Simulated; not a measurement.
# Is W-Zn stack of (111) layers a stable metal?

The plan: relax W-Zn stack of (111) layers, check its phonons, and, if the lattice is stable, compute its Eliashberg function and ρ(T).

Method: DFT PBEsol, scalar-relativistic, plane waves, PAW; PAW set soft_1.

### 1. The structure

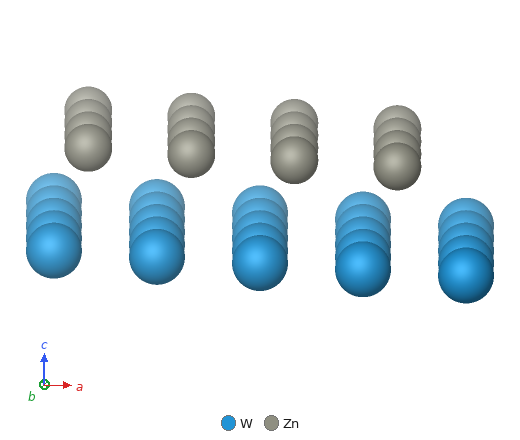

The cell as given, nearly edge on (tungsten blue, zinc grey). 4×4×1 cells are drawn. Some periodic images of atoms are drawn too.

The cell holds 2 atoms: 1 W and 1 Zn. Its edges and angles: a = 2.776 Å, b = 2.776 Å, c = 13.267 Å, α = 90.0°, β = 90.0°, γ = 120.0°. Vacuum lies along c.

### 2. Relaxing cell and atoms

Lattice constant and positions set the bands and the force constants, so the cell is relaxed first.

Contents of input.yaml:

```yaml
crystal:
  lattice:
    - [2.77596, 0.0, 0.0]
    - [-1.38798, 2.40405, 0.0]
    - [0.0, 0.0, 13.26656]
  atoms:
    - { symbol: W, position: [0.0, 0.0, 0.4145762] }
    - { symbol: Zn, position: [0.33333333, 0.66666667, 0.5854238] }
  periodic: [true, true, false]
kpoints:
  mp_grid: { grid: [12, 12, 1] }
hamiltonian:
  xc: pbesol
  pseudopotentials: { kind: paw, paw: { folder: soft_1 }, xc_functional: pbe }
scf:
  occupations: { method: gaussian, width: 0.1 }
output:
  forces: true
  stress: true
  eigenvalues: true
  write_density: true
  write_potential: true
  elf: true
  volumetric_format: npy
relax:
  adjacent_minimum: "off"
  f_tol: 0.005
  max_steps: 80
  cell: { stress_2d_tol: 0.02 }
```

Started as:

```console
$ dft run input.yaml --threads 4 --pin off --max-ram 20480MiB --backend cpu --events-out ev --progress --plain --runs-dir out
```

Numbers of over 12 decimals in the logs are rounded to 6 here.

Output:

```text
Warning: crystal.periodic: the lattice vector that does not repeat stood 0.000° off the slab's normal, 13.267 Å along it as the deck builds it. The run solves the slab on a vector along the normal, 28.333 Å long, with every atom where it was (on the deck's vector they left 11.00 Å outside them, and the widest stretch free of ions among them is 2.27 Å). A fractional position that the run reports is one of the run's ce [...]
crystal.periodic: the lattice vector that does not repeat stood 0.000° off the slab's normal, 13.267 Å along it as the deck builds it. The run solves the slab on a vector along the normal, 28.333 Å long, with every atom where it was (on the deck's vector they left 11.00 Å outside them, and the widest stretch free of ions among them is 2.27 Å). A fractional position that the run reports is one of the run's cell, which [...]
Engine: dft, aarch64-unknown-linux-gnu
Pseudopotentials: kind: paw
Pseudopotential: W, paw, valence charge 14, recommended cutoff 420 eV (normal), soft_1/W.paw
Pseudopotential: Zn, paw, valence charge 12, recommended cutoff 420 eV (normal), soft_1/Zn.paw
Functional definition: PBEsol
  exchange = pbesol_x
  correlation = pbesol_c
Crystal: 2 atoms, lattice volume = 189.082 Å³
Basis set: ecut = 420 eV, 3707 PW (Γ), exchange–correlation on 40×40×384 points (8 copies of the dense FFT grid, shifted against one another)
Bands: 17, of which v1, the nominal top of the filled ones, is band 13 counted from 1 (12 counted from 0)
Symmetry: 6 space group operations
Space group: P3m1 (ITA 156), of the structure as read, at distance tolerance 5.7e-5 Å
k-points: 19 of 144 (time reversal used)
Non-local potential: W, projectors of the file, l = 0: 3, l = 1: 2, l = 2: 2, l = 3: 1
Non-local potential: Zn, projectors of the file, l = 0: 2, l = 1: 2, l = 2: 3, l = 3: 1
PAW form: soft (Blöchl's): semilocal exchange-correlation on the pseudo side does not see the compensation charge
PAW frozen core: W, regenerated for the run's functional, and the local potential with it (the file was generated under x = pbe(κ = 0.804, μ = 0.219515), c = pbe(β = 0.066725))
PAW frozen core: Zn, regenerated for the run's functional, and the local potential with it (the file was generated under x = pbe(κ = 0.804, μ = 0.219515), c = pbe(β = 0.066725))
PAW one-centre angular grid: W, 590 points (default); XC on 64 Gauss nodes
PAW one-centre angular grid: Zn, 590 points (default); XC on 64 Gauss nodes
Initial density: superposition of atomic densities (neutral atoms: chi_scale 0, normalization atom)
Initial wavefunctions: pseudopotential atomic-orbital guess
Functional: x = pbesol(κ = 0.804, μ = 0.123457), c = pbesol(β = 0.046)
SCF iter   1: F=—  HF=-13537.413668 eV  |F-HF|=—  |Δ(HF+E_count)|=         —  Δρ=3.51e-2  dr2=1.53e1  ethr=3.10e-3  ⟨swp⟩=14.5  Hψ=3348  notcnv=0
preconditioner: auto → LDOS  [insulator: Δε(μ)=0.214 eV  Ē_g=6.799 eV  σ=0.100 eV  W_gap=0.76  n_scr=16 (ndim 8)  ℏωp=11.5 eV  f_vac=0.757  D(μ)=0.72/eV (n_scr^D=6)  ε∞_Penn≈3.8  β→1.0]
SCF iter   2: F=—  HF=-13539.206885 eV  |F-HF|=—  |Δ(HF+E_count)|=    1.79e0  Δρ=4.58e-2  dr2=7.26e1  ethr=3.10e-3  ⟨swp⟩=5.8  Hψ=1166  notcnv=0  defer=2  recentre
SCF iter   3: F=—  HF=-13536.142388 eV  |F-HF|=—  |Δ(HF+E_count)|=    3.06e0  Δρ=9.23e-3  dr2=6.80e-1  ethr=3.10e-3  ⟨swp⟩=5.2  Hψ=1186  notcnv=0
SCF iter   4: F=—  HF=-13536.083554 eV  |F-HF|=—  |Δ(HF+E_count)|=   5.88e-2  Δρ=9.00e-3  dr2=8.72e-2  ethr=2.62e-3  ⟨swp⟩=3.1  Hψ=716  notcnv=0  defer=3
SCF iter   5: F=—  HF=-13536.052096 eV  |F-HF|=—  |Δ(HF+E_count)|=   3.15e-2  Δρ=2.60e-3  dr2=1.20e-2  ethr=3.35e-4  ⟨swp⟩=3.3  Hψ=820  notcnv=0  defer=3
SCF iter   6: F=—  HF=-13536.049953 eV  |F-HF|=—  |Δ(HF+E_count)|=   2.14e-3  Δρ=8.28e-4  dr2=3.60e-3  ethr=4.63e-5  ⟨swp⟩=3.0  Hψ=787  notcnv=0  defer=3
SCF iter   7: F=—  HF=-13536.049615 eV  |F-HF|=—  |Δ(HF+E_count)|=   3.38e-4  Δρ=1.75e-4  dr2=2.17e-4  ethr=1.39e-5  ⟨swp⟩=2.3  Hψ=449  notcnv=0  defer=3
SCF iter   8: F=—  HF=-13536.049611 eV  |F-HF|=—  |Δ(HF+E_count)|=   3.39e-6  Δρ=1.25e-4  dr2=4.96e-5  ethr=8.36e-7  ⟨swp⟩=3.5  Hψ=764  notcnv=0  defer=3
SCF iter   9: F=—  HF=-13536.049683 eV  |F-HF|=—  |Δ(HF+E_count)|=   7.19e-5  Δρ=2.50e-5  dr2=9.59e-6  ethr=1.91e-7  ⟨swp⟩=2.8  Hψ=616  notcnv=0  defer=3
SCF iter  10: F=—  HF=-13536.049683 eV  |F-HF|=—  |Δ(HF+E_count)|=   2.08e-7  Δρ=1.27e-5  dr2=3.19e-6  ethr=3.69e-8  ⟨swp⟩=2.7  Hψ=591  notcnv=0  defer=3
iter 11 did not close the SCF: its close was put off until two iterations running show no level that it waits for move by more than its bar (scf_convergence_deferred on its scf_iter line)
SCF iter  11: F=-13536.049683 eV  HF=-13536.049683 eV  |F-HF|=1.53e-8  |Δ(HF+E_count)|=   2.23e-7  Δρ=6.13e-6  dr2=6.29e-8  ethr=3.85e-10  ⟨swp⟩=21.1  Hψ=4399  notcnv=0
SCF iter  12: F=-13536.049683 eV  HF=-13536.049683 eV  |F-HF|=3.61e-9  |Δ(HF+E_count)|=   2.74e-8  Δρ=1.05e-6  dr2=4.35e-9  ethr=2.42e-10  ⟨swp⟩=12.2  Hψ=3262  notcnv=0
SCF 1 converged in 12 iterations: F = -13536.049683 eV  dr2 = 4.35e-9
  greatest PAW one-centre occupation: 0.999 electrons in one spin orbital (limit 2), on the W atom at site 0 (counted from 0), in its partial waves of l = 0
relax step   1: F+E_penalty+E_count = -13536.04968342 eV  Δ(F+E_penalty+E_count) = +0.000e0 eV  max|allowed force component| = 1.937e-1 eV/Å  Δτ_max = 0.0000 Å  P = -10.546 N/m  Ω = 189.082 Å³  fix = [c, alpha, beta]  reactions: c -0.000 N/m  (12 SCF iters, dr2 threshold 1.00e-7 eV, accepted)
Crystal: 2 atoms, lattice volume = 171.096 Å³
Basis set: ecut = 420 eV, 3425 PW (Γ), exchange–correlation on 40×40×384 points (8 copies of the dense FFT grid, shifted against one another)
Initial density: handed on by an earlier stage of this run
Initial wavefunctions: those handed on with the density
iter 1 solved again at ethr=1.02e-3 eV; its pass at ethr=3.10e-3 eV (dr2=2.66e-1 eV) is discarded
SCF iter   1: F=—  HF=-13536.300516 eV  |F-HF|=—  |Δ(HF+E_count)|=         —  Δρ=6.42e-3  dr2=2.71e-1  ethr=1.02e-3  ⟨swp⟩=1.3  Hψ=3274  notcnv=0
preconditioner: auto → LDOS  [insulator: Δε(μ)=0.121 eV  Ē_g=8.245 eV  σ=0.100 eV  W_gap=0.55  n_scr=16 (ndim 8)  ℏωp=12.0 eV  f_vac=0.755  D(μ)=2.06/eV (n_scr^D=12)  ε∞_Penn≈3.1  β→1.0]
SCF iter   2: F=—  HF=-13536.276197 eV  |F-HF|=—  |Δ(HF+E_count)|=   2.43e-2  Δρ=5.50e-3  dr2=2.93e-2  ethr=1.02e-3  ⟨swp⟩=2.8  Hψ=664  notcnv=0
SCF iter   3: F=—  HF=-13536.271661 eV  |F-HF|=—  |Δ(HF+E_count)|=   4.54e-3  Δρ=3.07e-3  dr2=1.56e-2  ethr=1.13e-4  ⟨swp⟩=3.5  Hψ=952  notcnv=0  defer=2
[...]
SCF iter   6: F=—  HF=-13536.287751 eV  |F-HF|=—  |Δ(HF+E_count)|=   3.70e-6  Δρ=1.61e-5  dr2=6.19e-7  ethr=9.06e-8  ⟨swp⟩=3.2  Hψ=652  notcnv=0
SCF iter   7: F=-13536.287752 eV  HF=-13536.287752 eV  |F-HF|=3.84e-8  |Δ(HF+E_count)|=   4.40e-7  Δρ=4.51e-6  dr2=1.20e-7  ethr=7.69e-10  ⟨swp⟩=22.8  Hψ=4479  notcnv=0
SCF 3 converged in 7 iterations: F = -13536.287752 eV  dr2 = 1.20e-7
relax step   3: F+E_penalty+E_count = -13536.28775167 eV  Δ(F+E_penalty+E_count) = -1.900e-2 eV  max|allowed force component| = 1.667e-1 eV/Å  Δτ_max = 0.0314 Å  P = -0.109 N/m  Ω = 170.947 Å³  energy of the carried Pulay correction = +1.686e-3 eV  fix = [c, alpha, beta]  reactions: c -0.000 N/m  (7 SCF iters, dr2 threshold 2.00e-7 eV, accepted)
[...]
relax step   4: F+E_penalty+E_count = -13536.29208784 eV  Δ(F+E_penalty+E_count) = -4.336e-3 eV  max|allowed force component| = 3.458e-2 eV/Å  Δτ_max = 0.0221 Å  P = +0.264 N/m  Ω = 169.785 Å³  energy of the carried Pulay correction = +1.801e-3 eV  fix = [c, alpha, beta]  reactions: c +0.000 N/m  (7 SCF iters, dr2 threshold 2.00e-7 eV, accepted)
[...]
relax step   5: F+E_penalty+E_count = -13536.29224813 eV  Δ(F+E_penalty+E_count) = -1.603e-4 eV  max|allowed force component| = 3.421e-3 eV/Å  Δτ_max = 0.0044 Å  P = -0.092 N/m  Ω = 170.062 Å³  energy of the carried Pulay correction = +1.774e-3 eV  fix = [c, alpha, beta]  reactions: c -0.000 N/m  (6 SCF iters, dr2 threshold 1.16e-7 eV, accepted)
[...]
relax step   6: F+E_penalty+E_count = -13536.29226905 eV  Δ(F+E_penalty+E_count) = -2.092e-5 eV  max|allowed force component| = 1.788e-4 eV/Å  Δτ_max = 0.0001 Å  P = -0.001 N/m  Ω = 169.960 Å³  energy of the carried Pulay correction = +1.784e-3 eV  fix = [c, alpha, beta]  reactions: c -0.000 N/m  (5 SCF iters, dr2 threshold 1.42e-8 eV, accepted)
Basis set: ecut = 420 eV, 3425 PW (Γ), exchange–correlation on 36×36×384 points (8 copies of the dense FFT grid, shifted against one another)
Initial wavefunctions: pseudopotential atomic-orbital guess (no wavefunctions were taken with the density)
iter 1 solved again at ethr=7.15e-7 eV; its pass at ethr=3.10e-3 eV (dr2=1.86e-4 eV) is discarded
SCF iter   1: F=—  HF=-13536.290567 eV  |F-HF|=—  |Δ(HF+E_count)|=         —  Δρ=1.28e-4  dr2=8.08e-6  ethr=7.15e-7  ⟨swp⟩=6.1  Hψ=4891  notcnv=0
preconditioner: auto → LDOS  [metal: Δε(μ)=0.019 eV  Ē_g=8.382 eV  σ=0.100 eV  W_gap=0.11  n_scr=16 (ndim 8)  ℏωp=12.1 eV  f_vac=0.755  D(μ)=2.70/eV (n_scr^D=14)  β→1.0]
SCF iter   2: F=—  HF=-13536.290585 eV  |F-HF|=—  |Δ(HF+E_count)|=   1.77e-5  Δρ=2.07e-4  dr2=6.57e-5  ethr=3.11e-8  ⟨swp⟩=3.9  Hψ=836  notcnv=0
SCF iter   3: F=—  HF=-13536.290579 eV  |F-HF|=—  |Δ(HF+E_count)|=   5.48e-6  Δρ=1.85e-4  dr2=3.54e-5  ethr=3.11e-8  ⟨swp⟩=4.0  Hψ=748  notcnv=0
SCF iter   4: F=—  HF=-13536.290568 eV  |F-HF|=—  |Δ(HF+E_count)|=   1.08e-5  Δρ=3.37e-5  dr2=4.01e-6  ethr=3.11e-8  ⟨swp⟩=2.8  Hψ=568  notcnv=0
SCF iter   5: F=—  HF=-13536.290567 eV  |F-HF|=—  |Δ(HF+E_count)|=   1.79e-6  Δρ=1.44e-5  dr2=8.97e-7  ethr=1.54e-8  ⟨swp⟩=2.1  Hψ=492  notcnv=0
SCF iter   6: F=—  HF=-13536.290565 eV  |F-HF|=—  |Δ(HF+E_count)|=   1.16e-6  Δρ=1.51e-6  dr2=3.21e-8  ethr=3.45e-9  ⟨swp⟩=2.7  Hψ=500  notcnv=0
SCF iter   7: F=—  HF=-13536.290565 eV  |F-HF|=—  |Δ(HF+E_count)|=   3.46e-8  Δρ=5.54e-7  dr2=1.63e-9  ethr=1.23e-10  ⟨swp⟩=3.6  Hψ=703  notcnv=0
SCF iter   8: F=—  HF=-13536.290565 eV  |F-HF|=—  |Δ(HF+E_count)|=  4.07e-10  Δρ=3.07e-7  dr2=1.60e-10  ethr=6.28e-12  ⟨swp⟩=3.5  Hψ=717  notcnv=0
SCF iter   9: F=—  HF=-13536.290565 eV  |F-HF|=—  |Δ(HF+E_count)|=   2.63e-9  Δρ=6.57e-8  dr2=2.49e-11  ethr=1.00e-12  ⟨swp⟩=3.6  Hψ=682  notcnv=0
SCF iter  10: F=—  HF=-13536.290565 eV  |F-HF|=—  |Δ(HF+E_count)|=  5.06e-10  Δρ=1.51e-8  dr2=3.10e-12  ethr=1.00e-12  ⟨swp⟩=1.3  Hψ=351  notcnv=0
SCF iter  11: F=-13536.290565 eV  HF=-13536.290565 eV  |F-HF|=3.09e-11  |Δ(HF+E_count)|=  3.64e-12  Δρ=1.93e-8  dr2=5.35e-13  ethr=1.00e-12  ⟨swp⟩=12.9  Hψ=2642  notcnv=0
SCF 7 converged in 11 iterations: F = -13536.290565 eV  dr2 = 5.35e-13
relax step   7: F+E_penalty+E_count = -13536.29056543 eV  Δ(F+E_penalty+E_count) = +1.704e-3 eV  max|allowed force component| = 1.691e-4 eV/Å  Δτ_max = 0.0000 Å  P = -0.008 N/m  Ω = 169.960 Å³  fix = [c, alpha, beta]  reactions: c -0.000 N/m  stress off target by 7.51e-3 N/m on what of the cell is left free  SCF on the basis re-selected at this cell (its energy is not comparable with the rows above)  (11 SCF iters)
basis re-selected at this cell: Δ(F+E_penalty+E_count) = +1.704e-3 eV, ΔP = -0.006 N/m vs the last step (what re-selecting the basis moved, of the pressure what is left beyond the Pulay correction that the steps carried, after the strain that the cell walked since its last selection, with what the two solves' SCF thresholds leave and, on support functions, any second-order correction that the steps lacked; it is no measure of the basis error at this ecutwfc). The dense FFT grid was sized anew with the basis: this SCF ran on 18×18×192 points, the steps before it on 20×20×192, so part of this shift can come from that change (see relax.cell in the input reference). [rest of the remark cut]
WARN: The input density's exchange-correlation potential varies sharply where the density is thin. Do not read a vacuum level from v_tot or v_xc, or from such a field of the output density. On a cell that repeats whose density bears no net charge and no dipole along the vacuum's axis use v_es (v_loc + v_h of the components); under efield.dipole_correction with no amplitude use v_es + v_field, which holds any external [...]
SCF converged after 11 iterations
Free energy (F): -13536.290565 eV
Harris-Foulkes:  -13536.290565 eV  (|F-HF|=3.09e-11)
Internal energy: -13536.277064 eV  (E = F + TS)
E sigma→0 (E₀):  -13536.283815 eV
Entropy (-TS):   -0.013502 eV (-6.751 meV/atom)
Fermi energy:    -5.262812 eV
--- Per-component energies (eV) ---
  E_band       = -609.753250
  E_kinetic    = 570.817383
  E_local      = -59765.696657  (includes V_loc(G=0)·N_el)
  E_nonlocal   = 796.058079
  E_hartree    = 29325.966687
  E_xc         = -342.872842
  E_vxc        = -281.408082  (∫ρ·V_xc dr)
  E_paw        = -10309.600746  (= ΣΔE_a)
  E_vpaw       = -581.457197  (= ΣTr[D̂ρ^β])
  E_aug_tail   = -0.000093  (compensation charges beyond the density's cutoff)
  E_ewald      = 26188.031912
  E_core_change = 1.019214  (= ΣΔE_core)
  E_smearing   = -0.013502  (= −TS)
  E_closure    = 0.000000  (closes the sum)
  Σ components = -13536.290565   (vs F -13536.290565, Δ=0.00e0)
--- Forces (eV/Å), atoms counted from 1 ---
  atom   1  W      0.00000000    -0.00000000    -0.00016883
  atom   2  Zn     0.00000000     0.00000000     0.00016935
  max |Σ_I F_I| component: 5.22e-7 eV/Å
--- 2D stress c σ (N/m, compression-positive) ---
       -0.007514      -0.000000      -0.000000
        0.000000      -0.007514       0.000000
       -0.000000       0.000000      -0.000000
  P = ½ c Tr σ = -0.0075 N/m
--- Band table (eV; the first three rows and the last of 19) ---
  k-point 0: bands = [... 9 lower, -12.1700, -11.3061, -7.4225, -5.7306, -5.5674, -5.5674, -1.3995, -1.3995]
  k-point 1: bands = [... 9 lower, -12.1793, -11.0641, -7.2164, -5.9097, -5.8133, -5.2370, -1.7279, -1.5231]
  k-point 2: bands = [... 9 lower, -12.2047, -10.3275, -6.7800, -6.4046, -6.1813, -4.2732, -1.9218, -1.8455]
  k-point 18: bands = [... 9 lower, -7.6206, -7.2240, -6.3733, -6.3637, -5.1867, -2.0606, -1.3899, -1.3150]
--- Relaxed structure (6 steps of the walk, 6 accepted, 1 SCFs on fresh bases) ---
  F+E_penalty+E_count = -13536.29056543 eV   max|allowed force component| = 1.691e-4 eV/Å   (the final SCF, on the basis selected at the relaxed cell)
  cell:  # Å, volume = 169.9600 Å³
    - [2.631848, 0, 0]
    - [-1.315924, 2.279247, 0]
    - [0, 0, 28.333119872512]
  atoms:
    - { symbol: W, position: [-2.1870836207335532e-17, 1.8503717008154228e-17, 0.192336] }
    - { symbol: Zn, position: [0.333333, 0.666667, 0.275899] }
```

Elapsed: 19 s, on 4 threads of Arm Neoverse V1, shared host; peak memory 0.48 GiB.

Step by step:

```csv
step,energy less that of the first step (eV),largest force component (eV/Å),volume (Å³)
1,0.0000,0.1937,189.08
2,-0.2191,0.4560,171.10
3,-0.2381,0.1667,170.95
4,-0.2424,0.0346,169.79
5,-0.2426,0.0034,170.06
6,-0.2426,0.0002,169.96
7*,-0.2409,0.0002,169.96
```

Relaxation steps marked * repeat the geometry before them on a plane-wave basis chosen anew for their cell, so energy and pressure can jump there.

The run keeps the 6 symmetry operations that it works with, so distortions that break them were not tested.

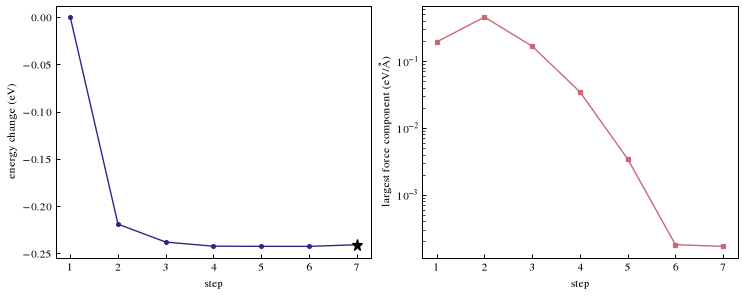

Energy and largest force along the relaxation. Stars mark steps on a basis chosen anew.

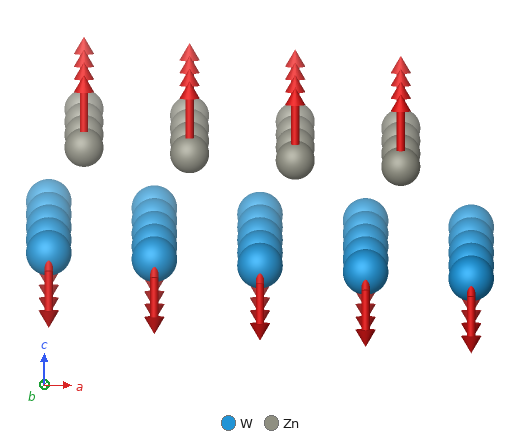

Displacements in the relaxation, exaggerated, measured against the changing cell; the longest in the cell stands for 0.05 Å. 4×4×1 cells are drawn. Some periodic images of atoms are drawn too.

```csv
cell as run,before,after,change
a (Å),2.776,2.632,-5.2 %
b (Å),2.776,2.632,-5.2 %
```

The atoms that moved most (Å, along periodic axes as changes of fractional coordinates times the final cell, across vacuum about the mean position):

```csv
atom,dx,dy,dz,length
W1,0.000,0.000,-0.051,0.051
Zn2,0.000,0.000,0.051,0.051
```

Final coordinates:

```xyz
2
Lattice="2.6318 0.0000 0.0000 -1.3159 2.2792 0.0000 0.0000 0.0000 28.3331" Properties=species:S:1:pos:R:3
W     0.0000    0.0000    5.4495
Zn    0.0000    1.5195    7.8171
```

This step gave:

| Item | Value |
| --- | --- |
| metallic on mesh | yes |
| gap on the k-mesh | 0 eV |

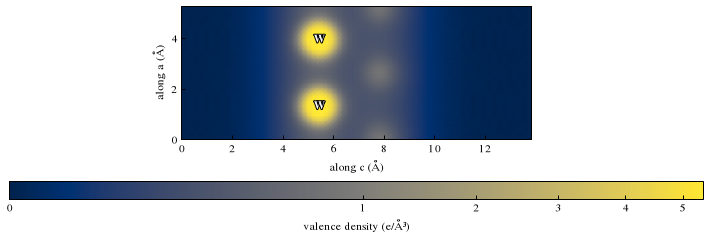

Valence density in the ca plane at fractional y = 0.000, with atoms of W within 0.2 Å of it. It is the smooth field of the valence electrons, not physical close to the nuclei. The map starts off the cell's origin, so that atoms lie inside it. The colour scale is stretched toward low values. The far vacuum is left out of the map.

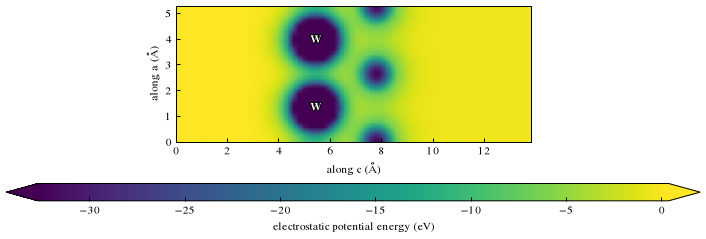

Electrostatic potential energy in the ca plane at fractional y = 0.000, with atoms of W within 0.2 Å of it. With pseudopotentials it is smooth inside the atoms' cores, unlike the true potential. The map starts off the cell's origin, so that atoms lie inside it. The far vacuum is left out of the map.

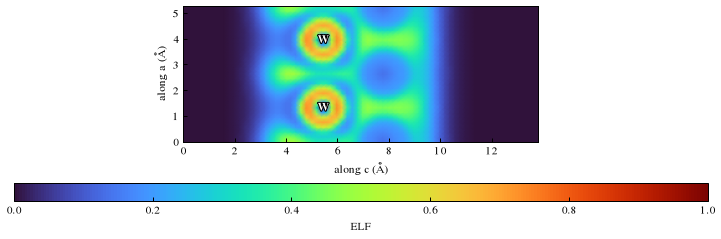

ELF in the ca plane at fractional y = 0.000, with atoms of W within 0.2 Å of it. It is the smooth field of the valence electrons, not physical close to the nuclei. The map starts off the cell's origin, so that atoms lie inside it. The far vacuum is left out of the map.

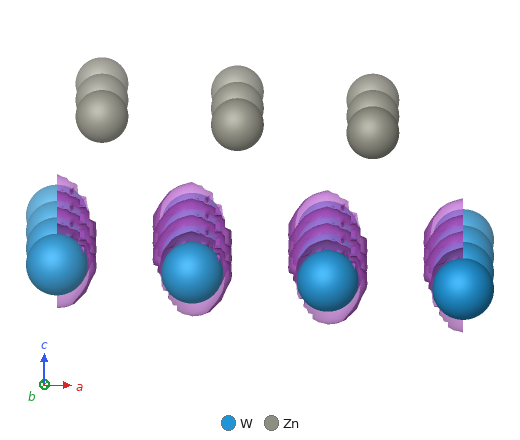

Surface of ELF = 0.65. 3×3×1 cells are drawn.

The relaxation ends with a largest force component of 1.7e-4 eV/Å.

(Continued in part 2 of 3.)

[Logs are printed without paths, hosts, clocks, repeated set-up lines and the standing remarks that a program may print on its own settings, such as how far it seeks lower states.]

[Hosts, paths, dates, database ids (printed as entryN), source tags and the programs' standing remarks are cut or masked in the printed files.]
